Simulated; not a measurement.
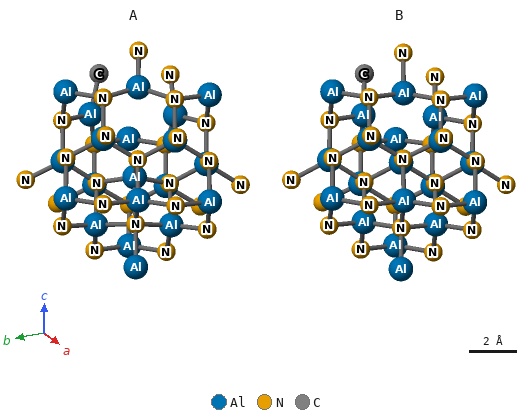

Two geometries of a defect cell of composition Al48N46C (cell charge +2), drawn at one scale. One is the start of a relaxation, the other its converged end. Style: ball-and-stick. Shown: the atoms within 5.0 Å of the atom that moves most (axes of the cell of the calculation (origin shifted)), from a free direction.

Method: DFT, PBEsol, PAW, plane waves. Set-up: plane-wave cutoff 420 eV; k-point mesh 1 × 1 × 1; mesh shifted by (0.25, 0.25, 0.25); no spin polarisation; atoms relaxed in a fixed cell; force threshold 0.03 eV/Å; at most 80 steps.

Which of the two is the end point?

Structure A is the relaxed one. The energy falls by 2.859 eV per cell of the calculation in 7 geometry steps. Largest force component: 1.4 eV/Å at the start, 0.028 eV/Å at the end. An Al atom moves most: 0.66 Å along −c. Largest moves by element: Al 0.66 Å, N 0.17 Å, C 0.04 Å. The cell doesn't change. Some distances before and after: Al–N 3.031 → 2.205 Å, Al–N 1.951 → 1.820 Å, Al–N 1.906 → 1.823 Å, Al–N 1.881 → 1.961 Å. New bonds form: Al–N (3.03 → 2.21 Å). Among the angles between lasting bonds that change: Al–N–Al 107.7° → 89.2°, Al–N–Al 108.0° → 89.7°, Al–N–Al 105.7° → 89.1°. Cost: 110 s on 7 threads of Arm Neoverse-V2, peak memory 2 GiB.

Limits of the set-up: the cell is charged, on a uniform background, and energies carry no finite-size correction.
